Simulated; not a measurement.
# Single-point calculation, with input and output: TiBr₂ (part 1 of 2)

System: TiBr₂ (C2/m, 3 atoms in the cell).
Method: DFT PBE+U, scalar-relativistic, plane waves, PAW, Ueff = 6 eV on Ti atom 1 d, spin-polarised.

The structure was built on a prototype by a generator; it need not be a known phase. It belongs to a series of runs on one base structure; here: random orbitals: random, fewer filling. Figures and captions count atoms from 1; the log counts them from 0 in places.

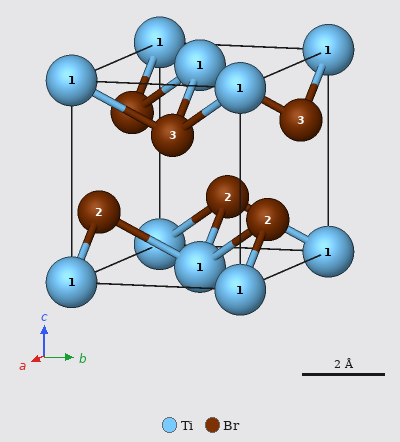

**Figure 1.** The structure (ball-and-stick view of the cell 2 times as large as that of the calculation, set on its symmetry axes, seen slightly off an axis; atoms are numbered from 1 in the order of the input).

Summary:

- outcome: converged
- space group (tolerance 0.01 Å): C2/m (12)
- electrons treated: 26
- free energy: −8066.5971 eV
- Fermi energy: 6.848 eV
- gap on the k-point mesh: 3.07 eV
- net moment of the cell: 2.00 μB
- integrated absolute moment: 2.10 μB
- pressure: 4.61 GPa
- largest force (length of the vector): 1.239 eV/Å
- hardware: 2 threads of Arm Neoverse N1, 16 GiB of memory available, shared host
- wall time: 2.6 min (CPU time 5.1 min)
- peak memory: 0.6 GiB

Warnings of the run: the typed occupations were not kept; the occupation matrices lower the symmetry.

Input file:
```yaml
crystal:
  lattice:
    - [3.55093556, -2.17679413, 0.0]
    - [3.55093556, 2.17679413, 0.0]
    - [-0.00349594, 0.0, 5.00756377]
  atoms:
    - { symbol: Ti, position: [0.0, 0.0, 0.0], spin: 1.0 }
    - { symbol: Br, position: [0.6879, 0.6879, 0.2889] }
    - { symbol: Br, position: [0.3121, 0.3121, 0.7111] }
basis:
  ecutwfc: 420
  ecutrho_ratio: 4
kpoints:
  mp_grid: { grid: [5, 5, 4] }
hamiltonian:
  xc: pbe
  hubbard:
    sites:
      - { site: 0, l: d, u_eff: 6.0, starting_ns: [{ spin: up, occupation_matrix: s0up }, { spin: down, occupation_matrix: s0down }] }
    occupation_matrices:
      s0up:
        matrix:
          - [0.60615, -0.20775, 0.36356, 0.14839, -0.12613]
          - [-0.20775, 0.09363, -0.12886, -0.0526, 0.04471]
          - [0.36356, -0.12886, 0.2455, 0.09204, -0.07824]
          - [0.14839, -0.0526, 0.09204, 0.05757, -0.03193]
          - [-0.12613, 0.04471, -0.07824, -0.03193, 0.04714]
      s0down:
        matrix:
          - [0.02, 0.0, 0.0, 0.0, 0.0]
          - [0.0, 0.02, 0.0, 0.0, 0.0]
          - [0.0, 0.0, 0.02, 0.0, 0.0]
          - [0.0, 0.0, 0.0, 0.02, 0.0]
          - [0.0, 0.0, 0.0, 0.0, 0.02]
    ns_hold: until_converged
scf:
  occupations: { method: gaussian, width: 0.05 }
  lower_state_search: "off"
  max_iter: 150
output:
  forces: true
  stress: true
  eigenvalues: true
  populations: true
  hubbard: { sites: [{ site: 0, l: d }] }
magnetization:
  spin_polarized: true
```

Launch command:
```bash
dft run input.yaml --threads 2 --pin off --max-ram 3072MiB --backend cpu --events-out ev --progress --plain --runs-dir out
```

The program's output:
```
Warning: crystal.symmetry: narrowed to the stabiliser of the occupation matrices — unitary ops 4 → 2; lowered by the specified shell (site 0, l: d); largest admitted image defect 2.2e-16, smallest excluded 7.3e-1 — at a splitting's scale: the group the occupation matrices' own texture admits
Ti: projections on atomic orbitals take those of the free atom [Ne] 3s2 3p6 3d2 4s2, of charge +0.00 (hamiltonian.pseudopotentials.projection_atoms); the dataset's partial waves leave at most 4.1e-7 of an orbital's norm unspanned inside its sphere
Br: projections on atomic orbitals take those of the free atom [Ar 3d10] 4s2 4p5, of charge +0.00 (hamiltonian.pseudopotentials.projection_atoms); the dataset's partial waves leave at most 2.8e-6 of an orbital's norm unspanned inside its sphere
Engine: dft, aarch64-unknown-linux-gnu
Pseudopotentials: kind: paw
Pseudopotential: Ti, paw, valence charge 12, recommended cutoff 420 eV (normal), Ti.paw
Pseudopotential: Br, paw, valence charge 7, recommended cutoff 420 eV (normal), Br.paw
Functional definition: PBE
  parameter kappa = 0.804
  parameter beta = 0.06672455060314922
  exchange = pbe_x(kappa = kappa, mu = beta*pi^2/3)
  correlation = pbe_c(beta = beta)
Crystal: 3 atoms, lattice volume = 77.413 Å³
Basis set: ecut = 420 eV, 1493 PW (Γ), exchange–correlation on 60×60×72 points (8 copies of the dense FFT grid, shifted against one another)
Bands: 18, of which v1, the nominal top of the filled ones, is band 13 counted from 1 (12 counted from 0)
Symmetry: 2 space group operations
k-points: 51 of 100
Non-local potential: Ti, projectors of the file, l = 0: 3, l = 1: 2, l = 2: 3, l = 3: 1
Non-local potential: Br, projectors of the file, l = 0: 2, l = 1: 2, l = 2: 2
PAW form: soft (Blöchl's): semilocal exchange-correlation on the pseudo side does not see the compensation charge
PAW one-centre angular grid: Ti, 590 points (default); XC on 64 Gauss nodes
PAW one-centre angular grid: Br, 110 points (default); XC on 64 Gauss nodes
Initial density: superposition of atomic densities (chi_scale 0.1, normalization cell, long waves kept (reshape's long-wave potential 0.01 eV rms))
Starting moments: Σ|m| = 1 μB on 1 of 3 sites
Initial wavefunctions: pseudopotential atomic-orbital guess
Functional: x = pbe(κ = 0.804, μ = 0.2195149727645171), c = pbe(β = 0.06672455060314922)
SCF iter   1: F=—  HF=-8064.562026 eV  |F-HF|=—  |Δ(HF+E_count)|=         —  Δρ=6.67e-2 (↑6.67e-2 ↓1.68e-2)  dr2=6.90e0  dr2_m=7.54e-1  M=2.000 μB ∫|m|=2.110 μB  β_m=1.00  ethr=3.10e-3  ⟨swp⟩=6.1  Hψ=9007  notcnv=0
preconditioner: auto → Kerker (q_TF=auto, 2.275 Å⁻¹)  [metal: Δε(μ)=0.007 eV  Ē_g=7.571 eV  σ=0.050 eV  W_gap=0.08  n_scr=20 (ndim 8)  ℏωp=17.9 eV  f_vac=0.000  D(μ)=12.84/eV (n_scr^D=224)]
spin=Collinear: Kerker preconditioning applied to the charge; magnetization (m = ρ↑ − ρ↓) channel mixes plain (no charge-response kernel on spin).
SCF iter   2: F=—  HF=-8063.783422 eV  |F-HF|=—  |Δ(HF+E_count)|=   7.79e-1  Δρ=2.18e-2 (↑2.18e-2 ↓1.67e-2)  dr2=1.87e0  dr2_m=2.26e-2  M=2.000 μB ∫|m|=2.115 μB  β_m=1.00  ethr=3.10e-3  ⟨swp⟩=3.0  Hψ=4634  notcnv=0  defer=53
SCF iter   3: F=—  HF=-8063.553924 eV  |F-HF|=—  |Δ(HF+E_count)|=   2.29e-1  Δρ=1.29e-2 (↑1.29e-2 ↓7.38e-3)  dr2=3.28e-1  dr2_m=2.04e-2  M=1.995 μB ∫|m|=2.071 μB  β_m=0.30  ethr=3.10e-3  ⟨swp⟩=3.3  Hψ=3888  notcnv=0  defer=56
SCF iter   4: F=—  HF=-8063.568536 eV  |F-HF|=—  |Δ(HF+E_count)|=   1.46e-2  Δρ=1.13e-2 (↑1.13e-2 ↓4.26e-3)  dr2=1.18e-1  dr2_m=2.26e-2  M=1.980 μB ∫|m|=2.026 μB  β_m=0.30  ethr=1.26e-3  ⟨swp⟩=3.6  Hψ=3951  notcnv=0  defer=60
SCF iter   5: F=—  HF=-8063.569582 eV  |F-HF|=—  |Δ(HF+E_count)|=   1.05e-3  Δρ=4.57e-3 (↑4.57e-3 ↓2.94e-3)  dr2=1.63e-2  dr2_m=7.35e-3  M=1.980 μB ∫|m|=2.045 μB  β_m=1.00  ethr=4.55e-4  ⟨swp⟩=3.0  Hψ=3246  notcnv=0  defer=65
SCF iter   6: F=—  HF=-8063.593769 eV  |F-HF|=—  |Δ(HF+E_count)|=   2.42e-2  Δρ=6.10e-3 (↑6.10e-3 ↓1.48e-3)  dr2=1.62e-2  dr2_m=6.56e-3  M=1.980 μB ∫|m|=2.059 μB  β_m=1.00  ethr=6.26e-5  ⟨swp⟩=2.2  Hψ=3907  notcnv=0  defer=67
SCF iter   7: F=—  HF=-8063.603201 eV  |F-HF|=—  |Δ(HF+E_count)|=   9.43e-3  Δρ=2.22e-3 (↑2.22e-3 ↓7.51e-4)  dr2=2.45e-3  dr2_m=1.17e-3  M=1.980 μB ∫|m|=2.057 μB  β_m=1.00  ethr=6.22e-5  ⟨swp⟩=2.4  Hψ=3638  notcnv=0  defer=66
SCF iter   8: F=—  HF=-8063.611928 eV  |F-HF|=—  |Δ(HF+E_count)|=   8.73e-3  Δρ=2.17e-3 (↑2.17e-3 ↓5.29e-4)  dr2=2.95e-3  dr2_m=7.84e-4  M=1.980 μB ∫|m|=2.058 μB  β_m=1.00  ethr=9.41e-6  ⟨swp⟩=2.0  Hψ=3409  notcnv=0  defer=65
SCF iter   9: F=—  HF=-8063.617002 eV  |F-HF|=—  |Δ(HF+E_count)|=   5.07e-3  Δρ=6.79e-4 (↑6.48e-4 ↓6.79e-4)  dr2=1.96e-4  dr2_m=2.04e-4  M=1.980 μB ∫|m|=2.056 μB  β_m=0.30  ethr=9.41e-6  ⟨swp⟩=2.1  Hψ=3541  notcnv=0  defer=64
SCF iter  10: F=—  HF=-8063.621125 eV  |F-HF|=—  |Δ(HF+E_count)|=   4.12e-3  Δρ=1.31e-3 (↑1.31e-3 ↓2.91e-4)  dr2=5.20e-4  dr2_m=4.08e-4  M=1.980 μB ∫|m|=2.057 μB  β_m=1.00  ethr=7.52e-7  ⟨swp⟩=2.4  Hψ=3253  notcnv=0  defer=64
SCF iter  11: F=—  HF=-8063.623247 eV  |F-HF|=—  |Δ(HF+E_count)|=   2.12e-3  Δρ=4.98e-4 (↑4.98e-4 ↓2.99e-4)  dr2=1.06e-4  dr2_m=8.23e-5  M=1.980 μB ∫|m|=2.055 μB  β_m=0.30  ethr=7.52e-7  ⟨swp⟩=2.0  Hψ=3283  notcnv=0  defer=64
SCF iter  12: F=—  HF=-8063.624843 eV  |F-HF|=—  |Δ(HF+E_count)|=   1.60e-3  Δρ=3.98e-4 (↑3.74e-4 ↓3.98e-4)  dr2=2.71e-5  dr2_m=9.17e-5  M=1.980 μB ∫|m|=2.056 μB  β_m=1.00  ethr=4.09e-7  ⟨swp⟩=2.2  Hψ=2973  notcnv=0  defer=63
SCF iter  13: F=—  HF=-8063.625783 eV  |F-HF|=—  |Δ(HF+E_count)|=   9.40e-4  Δρ=6.37e-4 (↑6.37e-4 ↓8.24e-5)  dr2=1.63e-4  dr2_m=6.17e-5  M=1.980 μB ∫|m|=2.056 μB  β_m=1.00  ethr=1.04e-7  ⟨swp⟩=2.0  Hψ=3173  notcnv=0  defer=63
SCF iter  14: F=—  HF=-8063.626357 eV  |F-HF|=—  |Δ(HF+E_count)|=   5.74e-4  Δρ=6.14e-4 (↑6.14e-4 ↓1.92e-4)  dr2=2.15e-4  dr2_m=3.38e-5  M=1.980 μB ∫|m|=2.056 μB  β_m=1.00  ethr=1.04e-7  ⟨swp⟩=2.0  Hψ=3077  notcnv=0  defer=63
SCF iter  15: F=—  HF=-8063.626853 eV  |F-HF|=—  |Δ(HF+E_count)|=   4.96e-4  Δρ=1.08e-3 (↑1.08e-3 ↓4.80e-4)  dr2=8.00e-4  dr2_m=7.13e-5  M=1.980 μB ∫|m|=2.057 μB  β_m=1.00  ethr=1.04e-7  ⟨swp⟩=2.0  Hψ=3093  notcnv=0  defer=63
SCF iter  16: F=—  HF=-8063.626980 eV  |F-HF|=—  |Δ(HF+E_count)|=   1.26e-4  Δρ=6.85e-4 (↑6.85e-4 ↓3.44e-4)  dr2=3.24e-4  dr2_m=2.52e-5  M=1.980 μB ∫|m|=2.056 μB  β_m=0.30  ethr=1.04e-7  ⟨swp⟩=2.0  Hψ=3120  notcnv=0  defer=63
Mixer restart at iter 16: flushing history
spin-set hold released at iteration 16 (site moments' squared step at or under half its running peak, from the soft ceiling on): the magnetisation degrees of freedom join the quasi-Newton model from the next iteration; the mixer history was flushed
SCF iter  17: F=—  HF=-8063.627091 eV  |F-HF|=—  |Δ(HF+E_count)|=   1.11e-4  Δρ=5.29e-4 (↑5.29e-4 ↓2.46e-4)  dr2=1.72e-4  dr2_m=1.78e-5  M=1.980 μB ∫|m|=2.056 μB  β_m=0.65  ethr=1.04e-7  ⟨swp⟩=2.1  Hψ=2920  notcnv=0  defer=63
SCF iter  18: F=—  HF=-8063.627259 eV  |F-HF|=—  |Δ(HF+E_count)|=   1.67e-4  Δρ=2.20e-4 (↑2.20e-4 ↓3.84e-5)  dr2=2.04e-5  dr2_m=7.35e-6  M=1.980 μB ∫|m|=2.056 μB  β_m=0.82  ethr=1.04e-7  ⟨swp⟩=2.0  Hψ=3105  notcnv=0  defer=63
SCF iter  19: F=—  HF=-8063.627281 eV  |F-HF|=—  |Δ(HF+E_count)|=   2.21e-5  Δρ=1.33e-4 (↑1.33e-4 ↓2.19e-5)  dr2=5.37e-6  dr2_m=3.44e-6  M=1.980 μB ∫|m|=2.056 μB  β_m=0.91  ethr=7.86e-8  ⟨swp⟩=2.4  Hψ=2992  notcnv=0  defer=63
SCF iter  20: F=—  HF=-8063.627292 eV  |F-HF|=—  |Δ(HF+E_count)|=   1.16e-5  Δρ=9.71e-5 (↑9.71e-5 ↓1.02e-5)  dr2=2.73e-6  dr2_m=1.74e-6  M=1.980 μB ∫|m|=2.056 μB  β_m=0.96  ethr=2.06e-8  ⟨swp⟩=2.0  Hψ=3066  notcnv=0  defer=63
SCF iter  21: F=—  HF=-8063.627301 eV  |F-HF|=—  |Δ(HF+E_count)|=   9.00e-6  Δρ=5.49e-5 (↑5.49e-5 ↓7.58e-6)  dr2=1.42e-6  dr2_m=4.74e-7  M=1.980 μB ∫|m|=2.056 μB  β_m=0.98  ethr=1.05e-8  ⟨swp⟩=2.0  Hψ=3119  notcnv=0  defer=63
SCF iter  22: F=—  HF=-8063.627303 eV  |F-HF|=—  |Δ(HF+E_count)|=   1.86e-6  Δρ=7.81e-6 (↑7.81e-6 ↓5.42e-6)  dr2=1.52e-7  dr2_m=7.42e-9  M=1.980 μB ∫|m|=2.056 μB  β_m=0.99  ethr=5.46e-9  ⟨swp⟩=2.0  Hψ=3120  notcnv=0  defer=63
SCF iter  23: F=—  HF=-8063.627303 eV  |F-HF|=—  |Δ(HF+E_count)|=   1.11e-7  Δρ=2.84e-6 (↑2.84e-6 ↓1.59e-6)  dr2=1.37e-8  dr2_m=1.28e-9  M=1.980 μB ∫|m|=2.056 μB  β_m=0.99  ethr=5.86e-10  ⟨swp⟩=2.0  Hψ=3036  notcnv=0  defer=63
Mixer restart at iter 23: flushing history
SCF iter  24: F=—  HF=-8063.632364 eV  |F-HF|=—  |Δ(HF+E_count)|=         —  Δρ=1.07e-4 (↑1.07e-4 ↓2.46e-6)  dr2=4.85e-6  dr2_m=2.02e-6  M=1.980 μB ∫|m|=2.056 μB  β_m=0.99  ethr=5.28e-11  ⟨swp⟩=2.6  Hψ=2907  notcnv=0  defer=63
SCF iter  25: F=—  HF=-8066.445970 eV  |F-HF|=—  |Δ(HF+E_count)|=    2.81e0  Δρ=8.28e-3 (↑8.28e-3 ↓7.43e-4)  dr2=7.04e-2  dr2_m=1.11e-2  M=2.000 μB ∫|m|=2.111 μB  β_m=0.02  ethr=5.28e-11  ⟨swp⟩=7.7  Hψ=8905  notcnv=0  defer=63
SCF iter  26: F=—  HF=-8066.447331 eV  |F-HF|=—  |Δ(HF+E_count)|=   1.36e-3  Δρ=8.05e-3 (↑8.05e-3 ↓7.21e-4)  dr2=6.67e-2  dr2_m=1.05e-2  M=2.000 μB ∫|m|=2.111 μB  β_m=0.02  ethr=5.28e-11  ⟨swp⟩=4.0  Hψ=5696  notcnv=0  defer=61
SCF iter  27: F=—  HF=-8066.447544 eV  |F-HF|=—  |Δ(HF+E_count)|=   2.13e-4  Δρ=7.77e-3 (↑7.77e-3 ↓6.96e-4)  dr2=6.22e-2  dr2_m=9.79e-3  M=2.000 μB ∫|m|=2.110 μB  β_m=0.04  ethr=5.28e-11  ⟨swp⟩=4.2  Hψ=5610  notcnv=0  defer=61
SCF iter  28: F=—  HF=-8066.446565 eV  |F-HF|=—  |Δ(HF+E_count)|=   9.80e-4  Δρ=6.89e-3 (↑6.89e-3 ↓6.44e-4)  dr2=4.92e-2  dr2_m=7.80e-3  M=2.000 μB ∫|m|=2.109 μB  β_m=0.11  ethr=5.28e-11  ⟨swp⟩=5.5  Hψ=7214  notcnv=0  defer=61
SCF iter  29: F=—  HF=-8066.445147 eV  |F-HF|=—  |Δ(HF+E_count)|=   1.42e-3  Δρ=5.19e-3 (↑5.19e-3 ↓6.21e-4)  dr2=2.96e-2  dr2_m=4.24e-3  M=2.000 μB ∫|m|=2.106 μB  β_m=0.20  ethr=5.28e-11  ⟨swp⟩=6.1  Hψ=7771  notcnv=0  defer=63
SCF iter  30: F=—  HF=-8066.465437 eV  |F-HF|=—  |Δ(HF+E_count)|=   2.03e-2  Δρ=3.57e-3 (↑3.57e-3 ↓8.58e-4)  dr2=1.49e-2  dr2_m=1.96e-3  M=2.000 μB ∫|m|=2.104 μB  β_m=0.76  ethr=5.28e-11  ⟨swp⟩=6.1  Hψ=7861  notcnv=0  defer=64
SCF iter  31: F=—  HF=-8066.480025 eV  |F-HF|=—  |Δ(HF+E_count)|=   1.46e-2  Δρ=1.77e-3 (↑1.77e-3 ↓5.39e-4)  dr2=1.73e-3  dr2_m=5.35e-4  M=2.000 μB ∫|m|=2.098 μB  β_m=0.88  ethr=5.28e-11  ⟨swp⟩=6.6  Hψ=8731  notcnv=0  defer=64
SCF iter  32: F=—  HF=-8066.497054 eV  |F-HF|=—  |Δ(HF+E_count)|=   1.70e-2  Δρ=1.26e-3 (↑1.26e-3 ↓1.25e-4)  dr2=4.56e-4  dr2_m=2.74e-4  M=2.000 μB ∫|m|=2.097 μB  β_m=0.92  ethr=5.28e-11  ⟨swp⟩=6.2  Hψ=8194  notcnv=0  defer=65
SCF iter  33: F=—  HF=-8066.511253 eV  |F-HF|=—  |Δ(HF+E_count)|=   1.42e-2  Δρ=9.87e-4 (↑9.87e-4 ↓2.01e-4)  dr2=3.80e-4  dr2_m=1.56e-4  M=2.000 μB ∫|m|=2.098 μB  β_m=0.66  ethr=5.28e-11  ⟨swp⟩=6.3  Hψ=8011  notcnv=0  defer=65
SCF iter  34: F=—  HF=-8066.520576 eV  |F-HF|=—  |Δ(HF+E_count)|=   9.32e-3  Δρ=7.41e-4 (↑7.41e-4 ↓1.44e-4)  dr2=1.88e-4  dr2_m=9.30e-5  M=2.000 μB ∫|m|=2.100 μB  β_m=0.78  ethr=5.28e-11  ⟨swp⟩=6.1  Hψ=7831  notcnv=0  defer=67
SCF iter  35: F=—  HF=-8066.527944 eV  |F-HF|=—  |Δ(HF+E_count)|=   7.37e-3  Δρ=5.47e-4 (↑5.47e-4 ↓8.84e-5)  dr2=1.28e-4  dr2_m=5.07e-5  M=2.000 μB ∫|m|=2.102 μB  β_m=0.99  ethr=5.28e-11  ⟨swp⟩=6.1  Hψ=7755  notcnv=0  defer=67
SCF iter  36: F=—  HF=-8066.532392 eV  |F-HF|=—  |Δ(HF+E_count)|=   4.45e-3  Δρ=4.70e-4 (↑4.70e-4 ↓1.30e-4)  dr2=1.59e-4  dr2_m=3.58e-5  M=2.000 μB ∫|m|=2.104 μB  β_m=1.00  ethr=5.28e-11  ⟨swp⟩=6.1  Hψ=7836  notcnv=0  defer=65
SCF iter  37: F=—  HF=-8066.532674 eV  |F-HF|=—  |Δ(HF+E_count)|=   2.82e-4  Δρ=6.38e-4 (↑6.38e-4 ↓5.94e-5)  dr2=1.45e-4  dr2_m=7.15e-5  M=2.000 μB ∫|m|=2.102 μB  β_m=0.89  ethr=5.28e-11  ⟨swp⟩=6.1  Hψ=7539  notcnv=0  defer=64
SCF iter  38: F=—  HF=-8066.533684 eV  |F-HF|=—  |Δ(HF+E_count)|=   1.01e-3  Δρ=2.08e-4 (↑2.08e-4 ↓4.07e-5)  dr2=2.58e-5  dr2_m=7.39e-6  M=2.000 μB ∫|m|=2.103 μB  β_m=0.95  ethr=5.28e-11  ⟨swp⟩=5.4  Hψ=6409  notcnv=0  defer=63
SCF iter  39: F=—  HF=-8066.533885 eV  |F-HF|=—  |Δ(HF+E_count)|=   2.01e-4  Δρ=1.09e-4 (↑1.09e-4 ↓2.03e-5)  dr2=7.40e-6  dr2_m=2.00e-6  M=2.000 μB ∫|m|=2.103 μB  β_m=0.97  ethr=5.28e-11  ⟨swp⟩=4.7  Hψ=5658  notcnv=0  defer=63
SCF iter  40: F=—  HF=-8066.533962 eV  |F-HF|=—  |Δ(HF+E_count)|=   7.68e-5  Δρ=1.01e-4 (↑1.01e-4 ↓1.30e-5)  dr2=2.77e-6  dr2_m=1.73e-6  M=2.000 μB ∫|m|=2.103 μB  β_m=0.99  ethr=5.28e-11  ⟨swp⟩=4.6  Hψ=5463  notcnv=0  defer=63
SCF iter  41: F=—  HF=-8066.534055 eV  |F-HF|=—  |Δ(HF+E_count)|=   9.33e-5  Δρ=7.69e-5 (↑7.69e-5 ↓1.86e-5)  dr2=4.29e-6  dr2_m=9.52e-7  M=2.000 μB ∫|m|=2.103 μB  β_m=0.99  ethr=5.28e-11  ⟨swp⟩=4.6  Hψ=5321  notcnv=0  defer=63
SCF iter  42: F=—  HF=-8066.534105 eV  |F-HF|=—  |Δ(HF+E_count)|=   5.00e-5  Δρ=5.95e-5 (↑5.95e-5 ↓1.06e-5)  dr2=2.06e-6  dr2_m=6.00e-7  M=2.000 μB ∫|m|=2.103 μB  β_m=1.00  ethr=5.28e-11  ⟨swp⟩=4.0  Hψ=4882  notcnv=0  defer=63
SCF iter  43: F=—  HF=-8066.534131 eV  |F-HF|=—  |Δ(HF+E_count)|=   2.58e-5  Δρ=5.60e-5 (↑5.60e-5 ↓7.42e-6)  dr2=1.29e-6  dr2_m=5.31e-7  M=2.000 μB ∫|m|=2.103 μB  β_m=1.00  ethr=5.28e-11  ⟨swp⟩=3.6  Hψ=4690  notcnv=0  defer=63
SCF iter  44: F=—  HF=-8066.534167 eV  |F-HF|=—  |Δ(HF+E_count)|=   3.66e-5  Δρ=5.29e-5 (↑5.29e-5 ↓5.23e-6)  dr2=9.57e-7  dr2_m=4.79e-7  M=2.000 μB ∫|m|=2.103 μB  β_m=1.00  ethr=5.28e-11  ⟨swp⟩=3.8  Hψ=4722  notcnv=0  defer=63
```
